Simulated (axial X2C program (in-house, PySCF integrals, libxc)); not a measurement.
Relativistic diatomic calculation for DbH⁺

DbH⁺, single determinant with M_S = 1/2 and |Λ| = 2. Computed at this level: B97-3, spin-free X2C-1e, Db dyall-cv3z, H dyall-v3z (cores contracted) (axial X2C program (in-house, PySCF integrals, libxc)).

**Input**
```
{"zs": [105, 1], "q": 1, "bas": ["dyall-cv3z", "dyall-v3z"], "levels": ["PBE0", "HF", "B97-3"], "cc": true, "r0": 1.81, "thr": -1.0, "nmax": 90, "npts": 10, "nst": 2, "ntry": 6}
```

The line is the task of a batch: nuclear charges, charge, bases, the levels to run, a first guess of the distance and further settings. This report covers B97-3 without spin-orbit coupling. The log is that of the reference distance 1.749 Å.

The run was one of a batch that the task file lists, launched with:
```bash
python <driver script> task.json out
```

**The program's output**
```
spin-free X2C-1e  B97-3
basis functions 239  fitting functions 1049  grid points 5066
iter        total energy     max residual
   1     -39521.439067691     2.12e-01
   2     -39521.440023303     4.13e-03
   3     -39521.440047092     5.56e-03
   4     -39521.440051983     6.10e-04
   5     -39521.440052347     4.20e-04
   6     -39521.440052408     5.02e-05
   7     -39521.440052413     8.36e-05
   8     -39521.440052419     8.94e-06
converged
one-electron -53405.06157428  Coulomb 14479.82423508  exact exchange -166.13394873  xc functional -461.83755074  nuclear repulsion 31.76878625
```

**The points of the curve**

| R (Å) | E (hartree) | dipole (D; origin at the first atom, positive when the second is positive) | highest filled (eV) | lowest empty (eV) |
| --- | --- | --- | --- | --- |
| 1.644 | −39521.435758 | −0.99 | −11.97 | −9.30 |
| 1.696 | −39521.438865 | −1.03 | −12.00 | −9.31 |
| 1.749 | −39521.440052 | −1.06 | −12.04 | −9.32 |
| 1.810 | −39521.439470 | −1.09 | −12.08 | −9.33 |
| 1.871 | −39521.437210 | −1.12 | −12.11 | −9.35 |

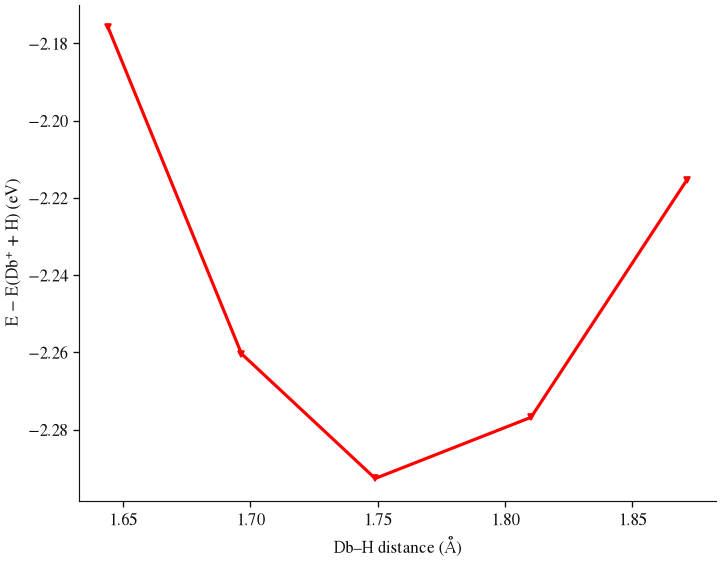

Figure 1. Energy at 5 bond lengths, for one set of occupations held fixed; the line joins the points. A polynomial of degree 3 through 5 points gives rₑ = 1.761 Å, ωₑ = 1999 cm⁻¹ and Bₑ = 5.415 cm⁻¹. The minimum lies 2.29 eV below Db⁺ + H, each computed as one determinant at the same level.

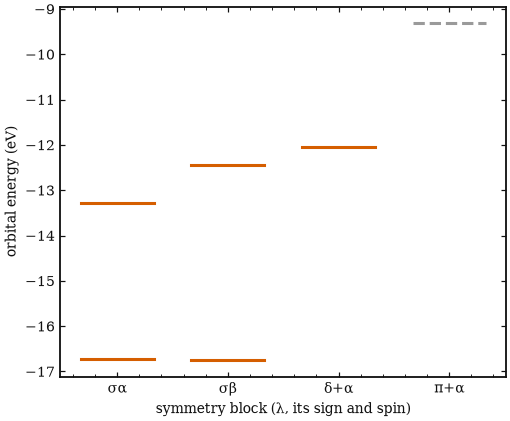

Figure 2. Orbital energies near the frontier at 1.75 Å, filled (solid) and empty (dashed); a label such as π−α means λ = −1 and α spin. The highest filled orbital (δ+α; 100 % Db d) lies at −12.04 eV, the lowest empty one (π+α; 95 % Db d, 4 % H p) at −9.32 eV.

**Results in brief**

- outcome: converged
- bond length rₑ: 1.761 Å
- ωₑ: 1999 cm⁻¹
- energy at the minimum: −39521.44009 hartree
- depth below the fragments: 2.29 eV
- largest ⟨S²⟩ along the curve: 0.76
- hardware: 1 thread of Arm Neoverse V2, 24 GiB of memory available, shared host
- wall time: 6.6 s
- peak memory: 0.48 GiB

**Remarks**

Limits: 5 of the 10 points asked for were kept.
